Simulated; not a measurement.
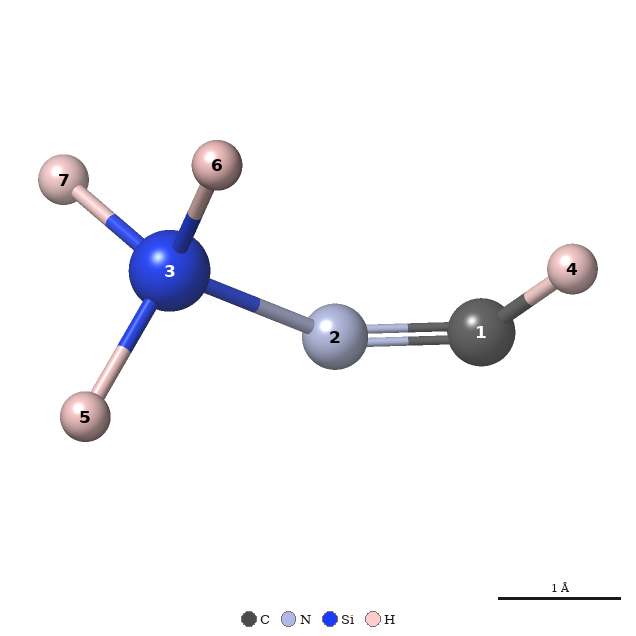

The atoms are numbered. Charge 0, doublet. Computed geometry: PBE0-D4/def2-TZVP optimisation. No frequency run is at hand to confirm it as a minimum.

Estimate the angles N2–C1–H4, C1–N2–Si3, N2–Si3–H6, N2–Si3–H5, H5–Si3–H7, H5–Si3–H6.

```
    angle  degrees
 N2–C1–H4    130.2
C1–N2–Si3    145.1
N2–Si3–H6    112.5
N2–Si3–H5    107.2
H5–Si3–H7    110.4
H5–Si3–H6    109.8
```

The PBE0-D4/def2-TZVP relaxation behind this (7 atoms in its input) took 38 s of wall time on 2 threads of Arm Neoverse V1. The host was shared, so the time is rough. The program was a development build.
